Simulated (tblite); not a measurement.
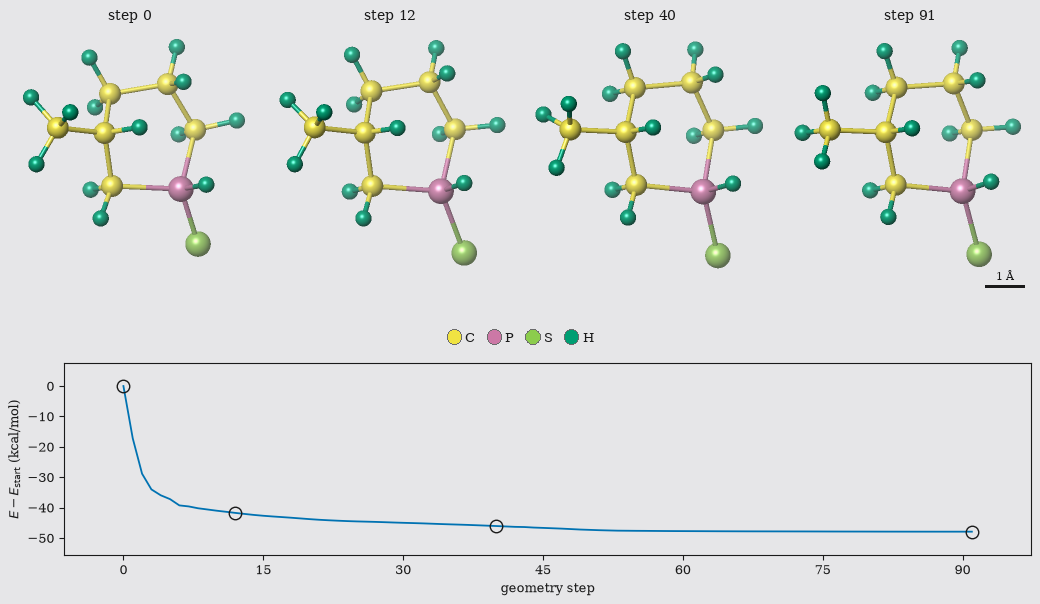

Frames of a relaxation of C$_{6}$H$_{13}$PS, marked on the history of the run. The picture is a ball-and-stick view, seen at a tilt.

All numbers below come from GFN2-xTB geometry optimisation, gas phase in tblite 0.8.0. 

> What happens along the run?

Over 91 geometry steps the energy falls by 47.9 kcal/mol. The largest move after the best rigid fit is that of an H atom, 1.11 Å. By element the largest moves are H 1.11 Å, C 0.37 Å, S 0.34 Å, P 0.13 Å. Some distances before and after: P–S 1.714 → 1.930 Å, C–C 1.480 → 1.527 Å, C–H 1.131 → 1.097 Å, H–P 1.425 → 1.404 Å. Bond angles that change, for instance: C–C–P 104.5° → 112.5°, C–C–C 106.8° → 112.9°, C–C–C 116.1° → 110.5°. Groups turn about C–C by about 50°, C–C by about 25°. The run took 0.62 s on 1 thread of Arm Neoverse V2, with other jobs on the host. From step 0 to 12: the S atom moves most (0.31 Å), energy −41.7 kcal/mol. From step 12 to 40: an H atom moves most (0.61 Å), energy −4.32 kcal/mol. From step 40 to 91: H atoms move most (0.49 Å), energy −1.85 kcal/mol.

| step | E − E(0), kcal/mol |
| --- | --- |
| 0 | 0.00 |
| 1 | -17.19 |
| 2 | -28.83 |
| 3 | -33.99 |
| 4 | -35.92 |
| 5 | -37.19 |
| 6 | -39.25 |
| 7 | -39.58 |
| 8 | -40.19 |
| 9 | -40.59 |
| 10 | -40.99 |
| 14 | -42.38 |
| 19 | -43.54 |
| 23 | -44.28 |
| 27 | -44.67 |
| 31 | -45.06 |
| 36 | -45.57 |
| 40 | -46.03 |
| 44 | -46.53 |
| 48 | -47.04 |
| 53 | -47.56 |
| 57 | -47.65 |
| 61 | -47.71 |
| 65 | -47.76 |
| 70 | -47.80 |
| 74 | -47.82 |
| 78 | -47.85 |
| 82 | -47.87 |
| 87 | -47.89 |
| 91 | -47.89 |
